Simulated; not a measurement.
**GeH2 (model cell, started as rutile): following an unstable mode**

Wanted: the energy along a soft mode of GeH2 (model cell, started as rutile) and the structure at the end.

Calculated with an electronic-structure code; DFT PBEsol, scalar-relativistic, plane waves, PAW.

The structure was built from a prototype and need not be the compound's stable phase.

## 1. The structure

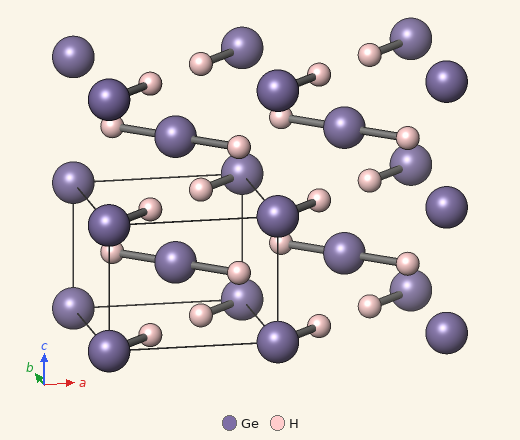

Start, viewed slightly off an axis; germanium purple, hydrogen pink. 2×1×2 cells are drawn. Bonds to atoms that aren't drawn are left out. Some periodic images of atoms are drawn too.

As a file:

```cif
data_structure
_symmetry_space_group_name_H-M 'P 1'
_symmetry_Int_Tables_number 1
_cell_length_a 4.3162
_cell_length_b 4.3162
_cell_length_c 3.2501
_cell_angle_alpha 90.000
_cell_angle_beta 90.000
_cell_angle_gamma 90.000
_cell_volume 60.55
loop_
_atom_site_label
_atom_site_type_symbol
_atom_site_fract_x
_atom_site_fract_y
_atom_site_fract_z
_atom_site_occupancy
Ge1 Ge 0.00000 0.00000 0.00000 1
Ge2 Ge 0.50000 0.50000 0.50000 1
H3 H 0.30963 0.30963 0.00000 1
H4 H 0.69037 0.69037 0.00000 1
H5 H 0.80963 0.19037 0.50000 1
H6 H 0.19037 0.80963 0.50000 1
```

## 2. Phonons on a q mesh

The cell comes from relaxations at this level that are not shown. Stability and thermal properties need the whole zone. Linear response on a 2×2×2 q mesh gives force constants as far as a supercell of that size would.

File input.yaml:

```yaml
crystal:
  lattice:
    - [4.3161536403, 0.0, 0.0]
    - [0.0, 4.3161536403, 0.0]
    - [0.0, 0.0, 3.2501309717]
  atoms:
    - { symbol: Ge, position: [0.0, 0.0, 0.0] }
    - { symbol: Ge, position: [0.5, 0.5, 0.5] }
    - { symbol: H, position: [0.3096270202, 0.3096270202, 0.0] }
    - { symbol: H, position: [0.6903729798, 0.6903729798, 0.0] }
    - { symbol: H, position: [0.8096270202, 0.1903729798, 0.5] }
    - { symbol: H, position: [0.1903729798, 0.8096270202, 0.5] }
kpoints:
  mp_grid: { grid: [8, 8, 10] }
hamiltonian:
  xc: pbesol
scf:
  occupations: { method: methfessel_paxton, width: 0.15 }
output:
  eigenvalues: true
phonons:
  method: dfpt
  qmesh: [2, 2, 2]
  temperatures: { t_max: 1000, t_step: 50 }
  qpath:
    path:
      - [[0.0, 0.0, 0.0], [0.0, 0.5, 0.0], [0.5, 0.5, 0.0], [0.0, 0.0, 0.0], [0.0, 0.0, 0.5], [0.0, 0.5, 0.5], [0.5, 0.5, 0.5], [0.0, 0.0, 0.5]]
      - [[0.0, 0.5, 0.0], [0.0, 0.5, 0.5]]
      - [[0.5, 0.5, 0.0], [0.5, 0.5, 0.5]]
    npoints: 10
```

Run with:

```
$ dft run input.yaml --threads 8 --pin off --max-ram 14336MiB --backend cpu --events-out ev --progress --plain --runs-dir out
```

Numbers of over 12 decimals in the logs are rounded to 6 here.

What it wrote:

```text
Warning: phonons: the dynamical matrix that this run interpolates holds no multipole term above the dipole-dipole one, and a site of this crystal is no centre of inversion, so its interpolated transverse optical and acoustic branches and sound speeds can stay off near Gamma, and the density of states and the thermodynamics with them. What a run solves at a wave vector of phonons.qpoints, Gamma apart, where the deck admits one, is free of this, and under fd what a larger phonons.supercell samples
Engine: dft, aarch64-unknown-linux-gnu
Pseudopotentials: kind: paw
Pseudopotential: Ge, paw, valence charge 14, recommended cutoff 420 eV (normal), Ge.paw
Pseudopotential: H, paw, valence charge 1, recommended cutoff 420 eV (normal), H.paw
Functional definition: PBEsol
  exchange = pbesol_x
  correlation = pbesol_c
Crystal: 6 atoms, lattice volume = 60.547 Å³
Basis set: ecut = 420 eV, 1171 PW (Γ), exchange–correlation on 60×60×48 points (8 copies of the dense FFT grid, shifted against one another)
Bands: 22, of which v1, the nominal top of the filled ones, is band 16 counted from 1 (15 counted from 0)
Symmetry: 16 space group operations
k-points: 90 of 640
Non-local potential: Ge, projectors of the file, l = 0: 2, l = 1: 2, l = 2: 3, l = 3: 1
Non-local potential: H, projectors of the file, l = 0: 2, l = 1: 1
PAW form: soft (Blöchl's): semilocal exchange-correlation on the pseudo side does not see the compensation charge
PAW frozen core: Ge, regenerated for the run's functional, and the local potential with it (the file was generated under x = pbe(κ = 0.804, μ = 0.219515), c = pbe(β = 0.066725))
PAW one-centre angular grid: Ge, 590 points (default); XC on 64 Gauss nodes
PAW one-centre angular grid: H, 110 points (default); XC on 64 Gauss nodes
Initial density: superposition of atomic densities (neutral atoms: chi_scale 0, normalization atom), corrected by the library's trained network
Initial wavefunctions: pseudopotential atomic-orbital guess
Functional: x = pbesol(κ = 0.804, μ = 0.123457), c = pbesol(β = 0.046)
SCF iter   1: F=—  HF=-8566.751557 eV  |F-HF|=—  |Δ(HF+E_count)|=         —  Δρ=7.97e-3  dr2=2.96e-2  ethr=1.77e-3  ⟨swp⟩=5.1  Hψ=8043  notcnv=0
preconditioner: auto → Kerker (q_TF=auto, 2.453 Å⁻¹)  [metal: Δε(μ)=0.047 eV  Ē_g=21.867 eV  σ=0.150 eV  W_gap=0.26  n_scr=18 (ndim 8)  ℏωp=27.0 eV  f_vac=0.000  D(μ)=1.41/eV (n_scr^D=6)]
SCF iter   2: F=—  HF=-8566.743470 eV  |F-HF|=—  |Δ(HF+E_count)|=   8.09e-3  S|Δr|=    0.00e0  Δρ=4.20e-3  dr2=8.70e-3  ethr=9.24e-5  ⟨swp⟩=1.0  Hψ=2700  notcnv=0
SCF iter   3: F=—  HF=-8566.740679 eV  |F-HF|=—  |Δ(HF+E_count)|=   2.79e-3  S|Δr|=    0.00e0  Δρ=6.81e-4  dr2=1.49e-4  ethr=2.72e-5  ⟨swp⟩=3.0  Hψ=3361  notcnv=0
SCF iter   4: F=—  HF=-8566.740524 eV  |F-HF|=—  |Δ(HF+E_count)|=   1.55e-4  S|Δr|=    0.00e0  Δρ=3.88e-4  dr2=5.42e-5  ethr=4.67e-7  ⟨swp⟩=2.2  Hψ=3143  notcnv=0
SCF iter   5: F=—  HF=-8566.740564 eV  |F-HF|=—  |Δ(HF+E_count)|=   3.99e-5  S|Δr|=    0.00e0  Δρ=1.68e-4  dr2=1.13e-5  ethr=1.70e-7  ⟨swp⟩=2.0  Hψ=3320  notcnv=0
SCF iter   6: F=—  HF=-8566.740555 eV  |F-HF|=—  |Δ(HF+E_count)|=   9.28e-6  S|Δr|=    0.00e0  Δρ=5.09e-5  dr2=1.46e-6  ethr=3.53e-8  ⟨swp⟩=2.0  Hψ=3251  notcnv=0
SCF iter   7: F=—  HF=-8566.740554 eV  |F-HF|=—  |Δ(HF+E_count)|=   6.74e-7  S|Δr|=    0.00e0  Δρ=5.37e-6  dr2=3.10e-8  ethr=4.58e-9  ⟨swp⟩=2.0  Hψ=3320  notcnv=0
SCF iter   8: F=—  HF=-8566.740554 eV  |F-HF|=—  |Δ(HF+E_count)|=   3.86e-9  S|Δr|=    0.00e0  Δρ=2.04e-6  dr2=1.56e-9  ethr=9.69e-11  ⟨swp⟩=2.0  Hψ=3321  notcnv=0
SCF iter   9: F=—  HF=-8566.740554 eV  |F-HF|=—  |Δ(HF+E_count)|=  6.20e-10  S|Δr|=    0.00e0  Δρ=2.65e-7  dr2=3.22e-11  ethr=4.88e-12  ⟨swp⟩=2.0  Hψ=2918  notcnv=0
SCF iter  10: F=-8566.740554 eV  HF=-8566.740554 eV  |F-HF|=1.82e-12  |Δ(HF+E_count)|=  1.27e-11  S|Δr|=    0.00e0  Δρ=2.48e-8  dr2=3.82e-13  ethr=1.00e-12  ⟨swp⟩=7.4  Hψ=8478  notcnv=0
SCF 1 converged in 10 iterations: F = -8566.740554 eV  dr2 = 3.82e-13
  greatest PAW one-centre occupation: 0.998 electrons in one spin orbital (limit 2), on the Ge atom at site 0 (counted from 0), in its partial waves of l = 2
Initial density: read from a saved state, or passed on in memory by an earlier SCF of this step, an earlier step, the calling program or the single point that the run made first
iter 1 solved again at ethr=1.21e-7 eV; its pass at ethr=3.10e-3 eV (dr2=3.86e-5 eV) is discarded
SCF iter   1: F=—  HF=-8566.740554 eV  |F-HF|=—  |Δ(HF+E_count)|=         —  Δρ=3.32e-7  dr2=5.64e-11  ethr=1.21e-7  ⟨swp⟩=2.9  Hψ=12697  notcnv=0
eigensolver tolerance schedule: the retry pair's looser diagonalisation over-reported the residual by 683943.40 of it (diagonalisation noise at an unbounded share of the residual, at the tolerance the schedule requests for it); recorded, not acted on — ethr = c·dr2/N_el stays at c = 1.0e-1
preconditioner: auto → Kerker (q_TF=auto, 2.453 Å⁻¹)  [metal: Δε(μ)=0.062 eV  Ē_g=21.840 eV  σ=0.150 eV  W_gap=0.34  n_scr=18 (ndim 8)  ℏωp=27.0 eV  f_vac=0.000  D(μ)=1.35/eV (n_scr^D=6)]
SCF iter   2: F=—  HF=-8566.740554 eV  |F-HF|=—  |Δ(HF+E_count)|=   1.20e-7  S|Δr|=    0.00e0  Δρ=2.88e-7  dr2=3.19e-11  ethr=1.00e-12  ⟨swp⟩=3.1  Hψ=4679  notcnv=0
SCF iter   3: F=—  HF=-8566.740554 eV  |F-HF|=—  |Δ(HF+E_count)|=  4.91e-11  S|Δr|=    0.00e0  Δρ=1.48e-7  dr2=9.69e-12  ethr=1.00e-12  ⟨swp⟩=1.9  Hψ=4951  notcnv=0
SCF iter   4: F=-8566.740554 eV  HF=-8566.740554 eV  |F-HF|=5.46e-12  |Δ(HF+E_count)|=  1.09e-11  S|Δr|=    0.00e0  Δρ=7.08e-8  dr2=2.67e-12  ethr=1.00e-12  ⟨swp⟩=2.0  Hψ=3777  notcnv=0
SCF 2 converged in 4 iterations: F = -8566.740554 eV  dr2 = 2.67e-12
  greatest PAW one-centre occupation: 0.998 electrons in one spin orbital (limit 2), on the Ge atom at site 1 (counted from 0), in its partial waves of l = 2
phonons: the bands overlap, so this run is a metal and interpolates without the dipole-dipole term. If the crystal is really an insulator or semiconductor, its LO-TO splitting is missing
NSCF: frozen V_eff on 90 k-points
NSCF: frozen V_eff on 204 k-points
DFPT response loops at q = (0, 0, 0) (fractional): preconditioner auto → Kerker (q_TF=auto, 2.453 Å⁻¹) (partly filled bands, converged f_vac=0.000); β = 1.00, the filter's whole step (`scf.mixing.beta` (0.50) is not read by the response loops under this deck's `scf.mixing.preconditioner`; to damp them name `kerker` or `kerker_dos`, under which they read `scf.mixing.beta`, and type it under 1.00, their step now; both keys bind the ground state too); Broyden in place of MSR1
NSCF: frozen V_eff on 408 k-points
DFPT response loops at q = (0, 0, -0.5) (fractional): mixed as the last ones told, above
NSCF: frozen V_eff on 408 k-points
DFPT response loops at q = (0, -0.5, 0) (fractional): mixed as the last ones told, above
NSCF: frozen V_eff on 408 k-points
DFPT response loops at q = (0, -0.5, -0.5) (fractional): mixed as the last ones told, above
NSCF: frozen V_eff on 408 k-points
DFPT response loops at q = (-0.5, -0.5, 0) (fractional): mixed as the last ones told, above
NSCF: frozen V_eff on 408 k-points
DFPT response loops at q = (-0.5, -0.5, -0.5) (fractional): mixed as the last ones told, above
SCF converged after 10 iterations
Stability not checked: this state was not tested for a lower state beside it, because cold or Methfessel-Paxton smearing, or corrected tetrahedra, fill the levels in a way that the test cannot read (fill_not_monotonic; see scf.lower_state_search)
Free energy (F): -8566.740554 eV
Harris-Foulkes:  -8566.740554 eV  (|F-HF|=1.82e-12)
Internal energy: -8566.739779 eV  (E = F + TS)
E sigma→0 (E₀):  -8566.740360 eV
Entropy (-TS):   -0.000775 eV (-0.129 meV/atom)
Fermi energy:    7.140968 eV
--- Per-component energies (eV) ---
  E_band       = -346.082914
  E_kinetic    = 271.396179
  E_local      = -4920.341938  (includes V_loc(G=0)·N_el)
  E_nonlocal   = 838.221638
  E_hartree    = 2125.827608
  E_xc         = -184.217509
  E_vxc        = -173.844619  (∫ρ·V_xc dr)
  E_paw        = -3951.527377  (= ΣΔE_a)
  E_vpaw       = -613.166150  (= ΣTr[D̂ρ^β])
  E_aug_tail   = -0.003212  (compensation charges beyond the density's cutoff)
  E_ewald      = -2747.931040
  E_core_change = 1.835872  (= ΣΔE_core)
  E_smearing   = -0.000775  (= −TS)
  E_closure    = 0.000000  (closes the sum)
  Σ components = -8566.740554   (vs F -8566.740554, Δ=0.00e0)
--- Band table (eV; the first three rows and the last of 90) ---
  k-point 0: bands = [... 12 lower, 1.0863, 1.0863, 5.4195, 8.5799, 9.0323, 9.8880, 9.8880, 12.3198, ... 2 higher]
  k-point 1: bands = [... 12 lower, 1.2048, 1.2048, 4.4086, 9.1704, 9.2129, 9.9352, 9.9352, 10.6166, ... 2 higher]
  k-point 2: bands = [... 12 lower, 1.5470, 1.5470, 2.6241, 8.4250, 9.5849, 9.8609, 9.8609, 10.1129, ... 2 higher]
  k-point 89: bands = [... 12 lower, 1.2300, 1.2300, 1.7669, 1.7669, 5.5296, 5.5296, 13.9744, 13.9744, ... 2 higher]
--- Phonons (Γ-DFPT): 4 representative perturbations + reference (Σ response iterations 15) ---
  ASR residual: 1.188e-5 → 0.000e0 eV/Å²; symmetrization residual: 2.792e-7 eV/Å²
  ASR residual per site (eV/Å²): 1.19e-5 1.19e-5 3.40e-6 3.40e-6 3.40e-6 3.40e-6
  Γ frequencies (cm⁻¹): -553.27 -395.54 0.00 0.00 0.00 95.89 175.40 175.40 296.63 355.77 355.77 558.85 558.85 607.97 607.97 722.24 881.82 1121.42
--- Phonons (arbitrary-q DFPT): 6 irreducible q on the 2×2×2 mesh ---
  q = [0.0000, 0.0000, 0.0000] (star 1, of the zone-centre solve; hermiticity 1.15e-7, symmetrization 3.24e-12): -553.27 -395.54 -0.00 -0.00 0.00 95.89 175.40 175.40 296.63 355.77 355.77 558.85 558.85 607.97 607.97 722.24 881.82 1121.42
  q = [0.0000, 0.0000, -0.5000] (star 1, 4 solved perturbations in 660 linear systems a pass and spin channel, the states on 204 of 640 k-point pairs; hermiticity 5.77e-8, symmetrization 1.09e-12): -828.53 -828.53 80.52 80.52 108.16 108.16 173.81 173.81 308.02 308.02 365.11 365.11 527.94 527.94 673.22 673.22 979.75 979.75
  q = [0.0000, -0.5000, 0.0000] (star 2, 6 solved perturbations on 204 of 640 k-point pairs; hermiticity 1.29e-7, symmetrization 5.29e-13): -329.54 -329.54 41.99 41.99 99.83 99.83 106.50 106.50 394.93 394.93 531.85 531.85 616.22 616.22 672.61 672.61 944.91 944.91
  q = [0.0000, -0.5000, -0.5000] (star 2, 6 solved perturbations on 204 of 640 k-point pairs; hermiticity 3.90e-8, symmetrization 7.09e-14): -675.59 -675.59 10.90 10.90 93.24 93.24 179.52 179.52 374.44 374.44 483.49 483.49 555.00 555.00 729.10 729.10 1009.57 1009.57
  q = [-0.5000, -0.5000, 0.0000] (star 1, 4 solved perturbations in 660 linear systems a pass and spin channel, the states on 204 of 640 k-point pairs; hermiticity 4.12e-8, symmetrization 1.21e-12): -450.78 -450.78 -136.08 -136.08 53.97 53.97 62.18 62.18 190.35 190.35 490.07 490.07 553.72 553.72 574.70 574.70 980.04 980.04
  q = [-0.5000, -0.5000, -0.5000] (star 1, 4 solved perturbations in 660 linear systems a pass and spin channel, the states on 204 of 640 k-point pairs; hermiticity 3.36e-8, symmetrization 8.91e-13): -785.88 -785.88 68.41 68.41 114.43 114.43 175.21 175.21 351.14 351.14 493.57 493.57 574.14 574.14 607.81 607.81 965.70 965.70
  sum rule: each row above includes the acoustic sum rule's correction from the zone centre's row sums; it moved no ω² by more than (0.98 cm⁻¹)²
  mesh force constants: q→R imaginary residual 2.86e-17; ASR residual 1.188e-5 → 0.000e0 eV/Å²; symmetrization residual 2.220e-15 eV/Å²
  interpolated dispersion: 93 rows × 18 modes
  density of states and harmonic sums: on the 14×14×20 q-mesh, interpolated from the force constants of a 2×2×2 supercell (no non-analytic term)
  largest difference from the sums on the solved wave vectors: F 5.10e-2 eV, S 5.99e-5 and C_V 3.73e-5 eV/K
  zero-point energy: 0.396150 eV/cell   skipped modes (ω ≤ 0): 998, of them read as no rigid motion or as one in doubt: 995 (2.485e0 modes/cell left out, lowest -828.53 cm⁻¹)   left out of the sums: 1.38e-1 of the cell's modes: C_V's classical limit lies that fraction below 3 k_B per atom; for a crystal, a wire or a layer, F and S can be off by more, and a phonons.interpolated_qmesh denser along its periods is the remedy for the sampling
```

Elapsed: 88 s, on 8 threads of Arm Neoverse V2, shared host; peak memory 1 GiB.

Numbers from this step:

```
volume per atom                                         : 10.09 Å³
gap on the k-mesh                                       : 0 eV
sum-rule residual before enforcement                    : 1.19e-5 eV/Å²
lowest frequency on the path                            : -828.5 cm⁻¹
point group                                             : 4/mmm
highest frequency on the path or at a solved wavevector : 1121 cm⁻¹
highest optical mode at the zone centre (no LO-TO term) : 1121 cm⁻¹
lowest optical zone-centre mode                         : -553.3 cm⁻¹
lowest mode on the q mesh (acoustic modes at Γ apart)   : -828.5 cm⁻¹
```

Frequencies (cm⁻¹) solved at each irreducible wavevector; negative means imaginary. Frequencies by wavevector, by row:

| q in reciprocal lattice units | star | mode 1 | mode 2 | mode 3 | mode 4 | mode 16 | mode 17 | mode 18 |
| --- | --- | --- | --- | --- | --- | --- | --- | --- |
| 0 0 0 | 1 | -553.3 | -395.5 | 0 | 0 | 722.2 | 881.8 | 1121 |
| 0 0 -0.5 | 1 | -828.5 | -828.5 | 80.5 | 80.5 | 673.2 | 979.8 | 979.8 |
| 0 -0.5 0 | 2 | -329.5 | -329.5 | 42 | 42 | 672.6 | 944.9 | 944.9 |
| 0 -0.5 -0.5 | 2 | -675.6 | -675.6 | 10.9 | 10.9 | 729.1 | 1010 | 1010 |
| -0.5 -0.5 0 | 1 | -450.8 | -450.8 | -136.1 | -136.1 | 574.7 | 980 | 980 |
| -0.5 -0.5 -0.5 | 1 | -785.9 | -785.9 | 68.4 | 68.4 | 607.8 | 965.7 | 965.7 |

Interpolated from a 2×2×2 q mesh, rough between the solved points. The phonon branches at the labelled points (cm⁻¹):

| point | branch 1 | branch 2 | branch 3 | branch 4 | branch 15 | branch 16 | branch 17 | branch 18 |
| --- | --- | --- | --- | --- | --- | --- | --- | --- |
| Γ | -553 | -396 | 0 | 0 | 608 | 722 | 882 | 1121 |
| X | -330 | -330 | 42 | 42 | 673 | 673 | 945 | 945 |
| M | -451 | -451 | -136 | -136 | 575 | 575 | 980 | 980 |
| Γ | -553 | -396 | 0 | 0 | 608 | 722 | 882 | 1121 |
| Z | -828 | -828 | 80 | 80 | 673 | 673 | 980 | 980 |
| R | -676 | -676 | 11 | 11 | 729 | 729 | 1010 | 1010 |
| A | -786 | -786 | 68 | 68 | 608 | 608 | 966 | 966 |
| Z | -828 | -828 | 80 | 80 | 673 | 673 | 980 | 980 |
| jump to X | -330 | -330 | 42 | 42 | 673 | 673 | 945 | 945 |
| R | -676 | -676 | 11 | 11 | 729 | 729 | 1010 | 1010 |
| jump to M | -451 | -451 | -136 | -136 | 575 | 575 | 980 | 980 |
| A | -786 | -786 | 68 | 68 | 608 | 608 | 966 | 966 |

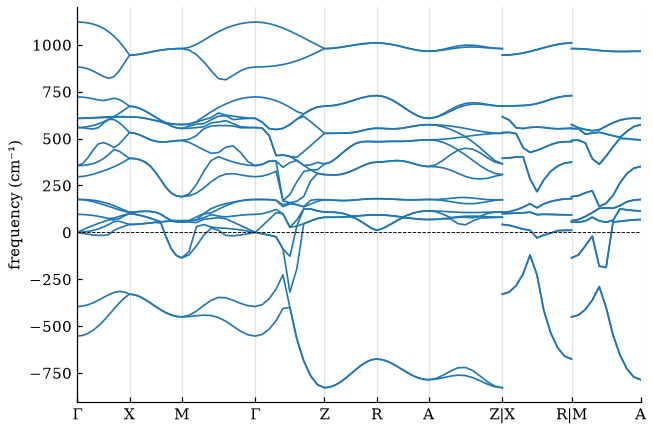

Phonon branches along the path.

Symmetry leaves 6 wavevectors to solve. The lowest mode among them, the acoustic zeros apart, lies at q = (0, 0, -0.5) and is imaginary, 828.5i cm⁻¹, so the energy falls along it.

## 3. The mode frozen in, largest atomic shift 0 Å

The mode followed lies at q = (0, 0, -0.5) with frequency 828.5i cm⁻¹ and is 2-fold degenerate, the softest among the wavevectors solved. At small amplitude the distorted cell has space group no. 92 by a symmetry search on the positions. The undistorted cell that holds it gives the zero of energy on the same k mesh.

System of this step: GeH2 (model cell, started as rutile). It takes space group P4_2/mnm (No. 136, tetragonal). Conventional cell: a = 4.316 Å, b = 4.316 Å, c = 3.250 Å, α = 90.00°, β = 90.00°, γ = 90.00°. Nearest to Ge lie 2 H at 1.89 Å. Nearest to H lie 1 Ge at 1.89 Å. Farther neighbours are not listed.

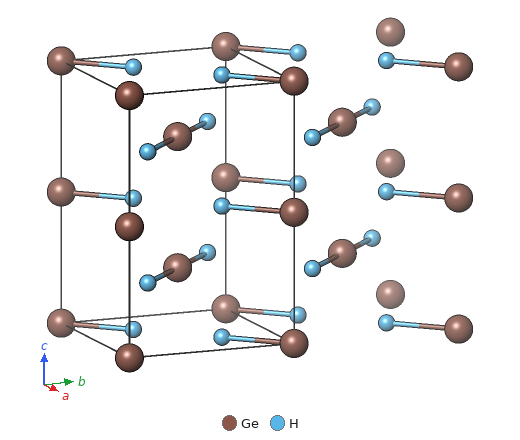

The cell of this step (germanium brown, hydrogen blue). Bonds to atoms that aren't drawn are left out. 1×2×1 cells are drawn. Some periodic images of atoms are drawn too.

File input.yaml:

```yaml
crystal:
  lattice:
    - [4.3161536403, 0.0, 0.0]
    - [0.0, 4.3161536403, 0.0]
    - [0.0, 0.0, 6.5002619433]
  atoms:
    - { symbol: Ge, position: [0.0, 0.0, 0.0] }
    - { symbol: Ge, position: [0.0, 0.0, 0.5] }
    - { symbol: Ge, position: [0.5, 0.5, 0.25] }
    - { symbol: Ge, position: [0.5, 0.5, 0.75] }
    - { symbol: H, position: [0.3096270202, 0.3096270202, 0.0] }
    - { symbol: H, position: [0.3096270202, 0.3096270202, 0.5] }
    - { symbol: H, position: [0.6903729798, 0.6903729798, 0.0] }
    - { symbol: H, position: [0.6903729798, 0.6903729798, 0.5] }
    - { symbol: H, position: [0.8096270202, 0.1903729798, 0.25] }
    - { symbol: H, position: [0.8096270202, 0.1903729798, 0.75] }
    - { symbol: H, position: [0.1903729798, 0.8096270202, 0.25] }
    - { symbol: H, position: [0.1903729798, 0.8096270202, 0.75] }
kpoints:
  mp_grid: { grid: [8, 8, 6] }
hamiltonian:
  xc: pbesol
scf:
  occupations: { method: methfessel_paxton, width: 0.15 }
output:
  forces: true
  stress: true
  eigenvalues: true
```

What it wrote:

```text
[...]
Crystal: 12 atoms, lattice volume = 121.095 Å³
Basis set: ecut = 420 eV, 2333 PW (Γ), exchange–correlation on 60×60×90 points (8 copies of the dense FFT grid, shifted against one another)
Bands: 44, of which v1, the nominal top of the filled ones, is band 32 counted from 1 (31 counted from 0)
Symmetry: 32 space group operations
[...]
k-points: 60 of 384
[...]
k-point 0: bands = [... 28 lower, 3.0835, 3.0835, 5.4192, 7.5209, 7.5209, 8.5810, 9.0336, 9.8896, ... 8 higher]
  k-point 1: bands = [... 28 lower, 2.6751, 4.3255, 4.6733, 7.8521, 7.8521, 9.0603, 9.1296, 9.9253, ... 8 higher]
  k-point 2: bands = [... 28 lower, 2.2482, 3.2291, 5.7636, 8.6684, 8.6684, 9.1472, 9.4174, 9.8237, ... 8 higher]
  k-point 59: bands = [... 28 lower, 4.5182, 4.5182, 4.5182, 4.5182, 8.2891, 8.2891, 8.2891, 8.2891, ... 8 higher]
[key lines of the parts left out:]
SCF converged after 8 iterations
Free energy (F): -17133.494864 eV
Fermi energy:    7.168250 eV
P = ⅓ Tr σ = -0.0056 GPa (-0.056 kbar)
```

The job ended after 2.5 s (8 threads; peak memory 0.66 GiB; 18 s of CPU time).

Numbers from this step:

```
pressure                         : -0.005586 GPa
energy from the undistorted cell : 0 meV/atom
```

The run ends at a pressure of -0.01 GPa, with forces up to 0.013 eV/Å.

[end of part 1 of 2]

[Logs are printed without paths, hosts, clocks, repeated set-up lines and the standing remarks that a program may print on its own settings, such as how far it seeks lower states.]

[Hosts, paths, dates, database ids (printed as entryN), source tags and the programs' standing remarks are cut or masked in the printed files.]
